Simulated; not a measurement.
## Single-point calculation, with input and output: CH6CuNO

- system: CH6CuNO (Cu(NH3)(OMe))
- method: CCSD/ANO-RCC-VDZP, RHF, sfX2C

The geometry comes from this level: GFN2-xTB.

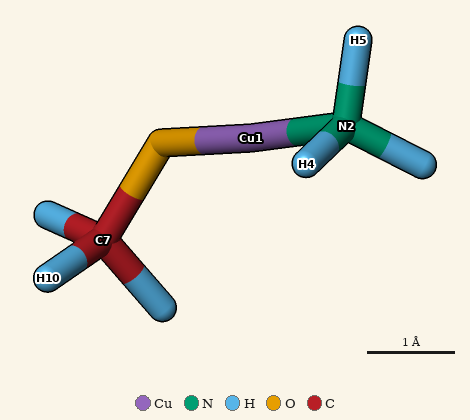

*The structure (stick view, seen at a tilt; atoms are numbered from 1 in the order of the input). Sticks mark near contacts.*

Bond lengths as drawn: Cu–N 1.86 Å, Cu–O 1.74 Å, C–H 1.10 Å, C–O 1.38 Å and H–N 1.02 Å.

### Input
```yaml
crystal:
  periodic: [false, false, false]
  atoms:
    - {symbol: Cu, position_ang: [-0.038880, -0.517590, 0.408460]}
    - {symbol: N, position_ang: [0.044570, -0.641800, 2.262050]}
    - {symbol: H, position_ang: [-0.837280, -0.333240, 2.662060]}
    - {symbol: H, position_ang: [0.807410, -0.059300, 2.595820]}
    - {symbol: H, position_ang: [0.216560, -1.615820, 2.497170]}
    - {symbol: O, position_ang: [-0.092840, -0.476250, -1.326440]}
    - {symbol: C, position_ang: [-0.036160, 0.669200, -2.097640]}
    - {symbol: H, position_ang: [-0.917160, 1.316530, -1.952600]}
    - {symbol: H, position_ang: [-0.005630, 0.378730, -3.156980]}
    - {symbol: H, position_ang: [0.859410, 1.279550, -1.891890]}
basis:
  gaussian:
    orbitals: ANO-RCC-VDZP.json
    point_charges: [{charge: -0.5, position_ang: [6.2972, -0.1081, 5.3802]}]
correlation:
  method: ccsd
  frozen_orbitals: {C: 1, Cu: 5, H: 0, "N": 1, O: 1}
dielectric: {}
```

Hardware: 1 thread of Intel Xeon @ 2.70GHz, 189 GiB of memory available, shared host.

Command:
```bash
dft run input.yaml --threads 1 --pin off --max-ram 3480MiB --events-out events.jsonl --progress --plain --runs-dir runs
```

### What the program printed
```
Error: invalid value for `basis.gaussian`: such a run doesn't read dielectric; remove what it names
```

### What the run reported

```json
{"quantity": "outcome", "value": "refused by the program"}
```

Some settings of this run were drawn to be unusual or wrong (extra_key set to dielectric (from none)). The program refused the input: “invalid value for `basis.gaussian`: such a run doesn't read dielectric; remove what it names”

Timing: the run behind this (10 atoms in its input) lasted 0.02 s of wall time on one thread of Intel Xeon at 2.7 GHz. The machine was shared with other jobs. The program was a development build.
